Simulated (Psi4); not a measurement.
# Run report: CF3, single-point calculation

CF3, multiplicity 2, SMILES F[C](F)F, computed with MP2/cc-pVTZ, UHF (Psi4 1.11).

The geometry was optimised with BP86/cc-pVDZ.

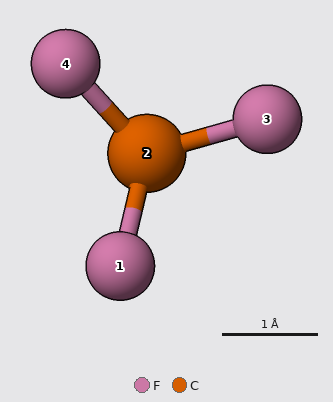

**Figure 1.** The structure as given in the input (ball-and-stick view, seen on its broad side; atoms are numbered from 1 in the order of the input).

### Input (cf3.py)
```python
import psi4

psi4.set_memory('1600 MB')
psi4.set_num_threads(1)
psi4.set_output_file('output.dat', False)

with open('cf3.xyz') as f:
    atoms = ''.join(f.readlines()[2:])
geom = psi4.geometry('0 2\n' + atoms + 'symmetry c1')

psi4.set_options({
    'reference': 'uhf',
    'freeze_core': True,
})

e, wfn = psi4.energy("mp2/cc-pVTZ", molecule=geom, return_wfn=True)
print('E =', round(e, 9))
```

### File cf3.xyz
```
4
CF3
F     -1.231789     0.067336     0.342802
C     -0.055174    -0.081127    -0.281921
F      0.722384    -0.965349     0.358659
F      0.568327     1.097357    -0.420958
```

Command:
```bash
python cf3.py
```

### Output
```
Psi4 1.11 release

    SCF Algorithm Type (re)set to DF.

   => Loading Basis Set <=

    Name: CC-PVTZ
    Role: ORBITAL
    Keyword: BASIS

         ---------------------------------------------------------
                                   SCF
                              UHF Reference
                        1 Threads,   1525 MiB Core
         ---------------------------------------------------------

  ==> Geometry <==

    Molecular point group: c1
    Full point group: C1

    Geometry (in Angstrom), charge = 0, multiplicity = 2:

       Center              X                  Y                   Z               Mass
    ------------   -----------------  -----------------  -----------------  -----------------
         F           -1.238417516886     0.026554999392     0.314596315913    18.998403162730
         C           -0.061802516886    -0.121908000608    -0.310126684087    12.000000000000
         F            0.715755483114    -1.006130000608     0.330453315913    18.998403162730
         F            0.561698483114     1.056575999392    -0.449163684087    18.998403162730

  Running in c1 symmetry.

  Rotational constants: A =      0.35070  B =      0.35058  C =      0.18162 [cm^-1]
  Rotational constants: A =  10513.84304  B =  10510.00072  C =   5444.92796 [MHz]
  Nuclear repulsion =  122.130833666176130

  Charge       = 0
  Multiplicity = 2
  Electrons    = 33
  Nalpha       = 17
  Nbeta        = 16

  ==> Algorithm <==

  SCF Algorithm Type is DF.
  DIIS enabled.
  MOM disabled.
  Fractional occupation disabled.
  Guess Type is SAD.
  Energy threshold   = 1.00e-08
  Density threshold  = 1.00e-08
  Integral threshold = 1.00e-12

  ==> Primary Basis <==

  Basis Set: CC-PVTZ
    Blend: CC-PVTZ
    Number of shells: 40
    Number of basis functions: 120
    Number of Cartesian functions: 140
    Spherical Harmonics?: true
    Max angular momentum: 3

   => Loading Basis Set <=

    Name: (CC-PVTZ AUX)
    Role: JKFIT
    Keyword: DF_BASIS_SCF

  ==> Integral Setup <==

  DFHelper Memory: AOs need 0.038 GiB; user supplied 1.118 GiB.
  SCF_SUBTYPE=INCORE selected. In-core MEM_DF algorithm will be used.
  Using in-core AOs.

  ==> MemDFJK: Density-Fitted J/K Matrices <==

    J tasked:                   Yes
    K tasked:                   Yes
    wK tasked:                   No
    Memory [MiB]:              1144
    Algorithm:                 Core
    Schwarz Cutoff:           1E-12
    Mask sparsity (%):       0.0000
    Fitting Condition:        1E-10

   => Auxiliary Basis Set <=

  Basis Set: (CC-PVTZ AUX)
    Blend: CC-PVTZ-JKFIT
    Number of shells: 100
    Number of basis functions: 316
    Number of Cartesian functions: 384
    Spherical Harmonics?: true
    Max angular momentum: 4

  Minimum eigenvalue in the overlap matrix is 6.2990413882E-03.
  Reciprocal condition number of the overlap matrix is 1.4268670088E-03.
    Using symmetric orthogonalization.

  ==> Pre-Iterations <==

  SCF Guess: Superposition of Atomic Densities via on-the-fly atomic UHF (no occupation information).

   -------------------------
    Irrep   Nso     Nmo
   -------------------------
     A        120     120
   -------------------------
    Total     120     120
   -------------------------

  ==> Iterations <==

                           Total Energy        Delta E     RMS |[F,P]|

   @DF-UHF iter SAD:  -335.50606712864391   -3.35506e+02   0.00000e+00
   @DF-UHF iter   1:  -336.15939007669147   -6.53323e-01   4.19364e-03 ADIIS/DIIS
   @DF-UHF iter   2:  -336.22815791729715   -6.87678e-02   2.64005e-03 ADIIS/DIIS
   @DF-UHF iter   3:  -336.25696733745525   -2.88094e-02   3.81980e-04 ADIIS/DIIS
   @DF-UHF iter   4:  -336.25855213161384   -1.58479e-03   1.15384e-04 ADIIS/DIIS
   @DF-UHF iter   5:  -336.25875000019244   -1.97869e-04   3.59467e-05 DIIS
   @DF-UHF iter   6:  -336.25877912578420   -2.91256e-05   1.48707e-05 DIIS
   @DF-UHF iter   7:  -336.25878460078627   -5.47500e-06   5.49088e-06 DIIS
   @DF-UHF iter   8:  -336.25878531626989   -7.15484e-07   1.61133e-06 DIIS
   @DF-UHF iter   9:  -336.25878536908442   -5.28145e-08   4.17130e-07 DIIS
   @DF-UHF iter  10:  -336.25878537209888   -3.01446e-09   1.38331e-07 DIIS
   @DF-UHF iter  11:  -336.25878537240618   -3.07296e-10   6.07823e-08 DIIS
   @DF-UHF iter  12:  -336.25878537244665   -4.04725e-11   2.56360e-08 DIIS
   @DF-UHF iter  13:  -336.25878537245637   -9.72022e-12   7.32331e-09 DIIS
  Energy and wave function converged.

  ==> Post-Iterations <==

   @Spin Contamination Metric:   4.468623019E-03
   @S^2 Expected:                7.500000000E-01
   @S^2 Observed:                7.544686230E-01
   @S   Expected:                5.000000000E-01
   @S   Observed:                5.000000000E-01

    Orbital Energies [Eh]
    ---------------------

    Alpha Occupied:

       1A    -26.368424     2A    -26.368398     3A    -26.368377
       4A    -11.533633     5A     -1.748656     6A     -1.662659
       7A     -1.662616     8A     -0.995159     9A     -0.844560
      10A     -0.844529    11A     -0.836835    12A     -0.736247
      13A     -0.736218    14A     -0.691128    15A     -0.691102
      16A     -0.675239    17A     -0.493854

    Alpha Virtual:

      18A      0.293778    19A      0.293830    20A      0.311791
      21A      0.366820    22A      0.476156    23A      0.487018
      24A      0.487081    25A      0.782498    26A      0.782517
      27A      0.853360    28A      0.894672    29A      0.894700
      30A      1.016155    31A      1.016206    32A      1.046611
      33A      1.070613    34A      1.086429    35A      1.099674
      36A      1.099747    37A      1.326672    38A      1.326691
      39A      1.748099    40A      1.748111    41A      1.901943
      42A      2.073534    43A      2.159077    44A      2.173541
      45A      2.173610    46A      2.196122    47A      2.201154
      48A      2.201323    49A      2.361399    50A      2.399163
      51A      2.399197    52A      2.632753    53A      2.632877
      54A      2.724399    55A      2.727322    56A      2.727350
      57A      2.861322    58A      3.195332    59A      3.195375
      60A      3.290823    61A      3.303175    62A      3.303242
      63A      3.507103    64A      3.606782    65A      3.606828
      66A      3.683075    67A      3.780321    68A      3.780345
      69A      3.856624    70A      3.856712    71A      3.902230
      72A      5.107666    73A      5.183268    74A      5.183428
      75A      5.200636    76A      5.308206    77A      5.308308
      78A      5.314956    79A      6.421132    80A      6.421267
      81A      7.297158    82A      7.323989    83A      7.324010
      84A      7.337669    85A      7.338277    86A      7.338284
      87A      7.339468    88A      7.339475    89A      7.341427
      90A      7.361851    91A      7.449564    92A      7.464894
      93A      7.464929    94A      7.541244    95A      7.541369
      96A      7.713828    97A      7.762760    98A      7.762828
      99A      7.982046   100A      7.982136   101A      8.091241
     102A      8.732217   103A      8.840058   104A      8.840100
     105A      8.866137   106A      8.927607   107A      8.927639
     108A      8.956306   109A      9.291883   110A      9.300101
     111A      9.300177   112A      9.357044   113A      9.505025
     114A      9.505175   115A      9.630507   116A      9.630520
     117A     10.430805   118A     11.585817   119A     11.586257
     120A     12.066546

    Beta Occupied:

       1A    -26.363372     2A    -26.363348     3A    -26.363318
       4A    -11.502513     5A     -1.730592     6A     -1.648369
       7A     -1.648329     8A     -0.952252     9A     -0.830138
      10A     -0.830110    11A     -0.765119    12A     -0.708420
      13A     -0.708396    14A     -0.683137    15A     -0.683109
      16A     -0.671423

    Beta Virtual:

      17A      0.089958    18A      0.318951    19A      0.318992
      20A      0.321095    21A      0.451170    22A      0.495810
      23A      0.524823    24A      0.524899    25A      0.790663
      26A      0.790685    27A      0.873975    28A      0.900053
      29A      0.900088    30A      1.035057    31A      1.035099
      32A      1.065544    33A      1.087522    34A      1.088044
      35A      1.113120    36A      1.113179    37A      1.336282
      38A      1.336302    39A      1.753273    40A      1.753284
      41A      1.912671    42A      2.114125    43A      2.162382
      44A      2.177390    45A      2.177459    46A      2.207711
      47A      2.207883    48A      2.273160    49A      2.361621
      50A      2.414478    51A      2.414514    52A      2.657003
      53A      2.657134    54A      2.742264    55A      2.742288
      56A      2.760512    57A      2.873029    58A      3.208430
      59A      3.208476    60A      3.317333    61A      3.339291
      62A      3.339351    63A      3.558004    64A      3.625715
      65A      3.625754    66A      3.692561    67A      3.807591
      68A      3.807608    69A      3.867791    70A      3.867881
      71A      3.909048    72A      5.118416    73A      5.190163
      74A      5.190329    75A      5.214360    76A      5.317045
      77A      5.317143    78A      5.318067    79A      6.426504
      80A      6.426640    81A      7.298989    82A      7.326784
      83A      7.326805    84A      7.340925    85A      7.342023
      86A      7.342035    87A      7.342496    88A      7.342507
      89A      7.345081    90A      7.367037    91A      7.453272
      92A      7.469742    93A      7.469776    94A      7.543993
      95A      7.544119    96A      7.720496    97A      7.769061
      98A      7.769130    99A      7.985455   100A      7.985545
     101A      8.097156   102A      8.744147   103A      8.847516
     104A      8.847557   105A      8.871853   106A      8.935667
     107A      8.935701   108A      8.964348   109A      9.296233
     110A      9.307868   111A      9.307944   112A      9.364534
     113A      9.508627   114A      9.508775   115A      9.635998
     116A      9.636013   117A     10.441896   118A     11.591616
     119A     11.592055   120A     12.074059

    Final Occupation by Irrep:
              A
    DOCC [    16 ]
    SOCC [     1 ]
    NA   [    17 ]
    NB   [    16 ]

  @DF-UHF Final Energy:  -336.25878537245637

   => Energetics <=

    Nuclear Repulsion Energy =            122.1308336661761302
    One-Electron Energy =                -711.0696606758292546
    Two-Electron Energy =                 252.6800416371967231
    Total Energy =                       -336.2587853724563729

  UHF NO Occupations:
  HONO-2 :   15  A 1.9996206
  HONO-1 :   16  A 1.9988347
  HONO-0 :   17  A 1.0000000
  LUNO+0 :   18  A 0.0011653
  LUNO+1 :   19  A 0.0003794
  LUNO+2 :   20  A 0.0003793
  LUNO+3 :   21  A 0.0001472

Computation Completed

Properties will be evaluated at   0.000000,   0.000000,   0.000000 [a0]

Properties computed using the SCF density matrix

 Multipole Moments:

 ------------------------------------------------------------------------------------
     Multipole            Electronic (a.u.)      Nuclear  (a.u.)        Total (a.u.)
 ------------------------------------------------------------------------------------

 L = 1.  Multiply by 2.5417464519 to convert [e a0] to [Debye]
 Dipole X            :         -0.0123191           -0.0368252           -0.0491443
 Dipole Y            :         -0.0245274           -0.0726392           -0.0971666
 Dipole Z            :         -0.0619926           -0.1847898           -0.2467824
 Magnitude           :                                                    0.2697371

 ------------------------------------------------------------------------------------

	total time  =          1 seconds =       0.02 minutes

  //>>>>>>>>>>>>>>>>>>>>>>>>>>>>>>>>>>>//
  //               DFMP2               //
  //<<<<<<<<<<<<<<<<<<<<<<<<<<<<<<<<<<<//

   => Loading Basis Set <=

    Name: (CC-PVTZ AUX)
    Role: RIFIT
    Keyword: DF_BASIS_MP2

	 --------------------------------------------------------
	                          DF-MP2
	      2nd-Order Density-Fitted Moller-Plesset Theory
	              UMP2 Wavefunction,   1 Threads

	 --------------------------------------------------------

	 --------------------------------------------------------
	                 NBF =   120, NAUX =   324
	 --------------------------------------------------------
	   CLASS    FOCC     OCC    AOCC    AVIR     VIR    FVIR
	   ALPHA       4      17      13     103     103       0
	    BETA       4      16      12     104     104       0
	 --------------------------------------------------------

	-----------------------------------------------------------
	 ==================> DF-MP2 Energies <====================
	-----------------------------------------------------------
	 Reference Energy          =    -336.2587853724563729 [Eh]
	 Singles Energy            =      -0.0000000000000000 [Eh]
	 Same-Spin Energy          =      -0.2363839062777347 [Eh]
	 Opposite-Spin Energy      =      -0.6447436881041181 [Eh]
	 Correlation Energy        =      -0.8811275943818528 [Eh]
	 Total Energy              =    -337.1399129668382102 [Eh]
	-----------------------------------------------------------
	 ================> DF-SCS-MP2 Energies <==================
	-----------------------------------------------------------
	 SCS Same-Spin Scale       =       0.3333333333333333 [-]
	 SCS Opposite-Spin Scale   =       1.2000000000000000 [-]
	 SCS Same-Spin Energy      =      -0.0787946354259116 [Eh]
	 SCS Opposite-Spin Energy  =      -0.7736924257249417 [Eh]
	 SCS Correlation Energy    =      -0.8524870611508533 [Eh]
	 SCS Total Energy          =    -337.1112724336072120 [Eh]
	-----------------------------------------------------------

	total time  =          1 seconds =       0.02 minutes
```

### Standard output
```
E = -337.139912967
```

### Summary

| quantity | value |
| --- | --- |
| outcome | converged |
| total energy | −337.139913 hartree |
| SCF energy | −336.258785 hartree |
| MP2 energy | −337.139913 hartree |
| correlation energy | −0.881128 hartree |
| basis functions | 120 |
| ⟨S²⟩ | 0.754 |
| hardware | 1 thread of Intel Xeon @ 2.50GHz (Skylake/Cascade Lake), 64 GiB of memory available, shared host |
| wall time | 3.9 s |
| peak memory | 0.24 GiB |
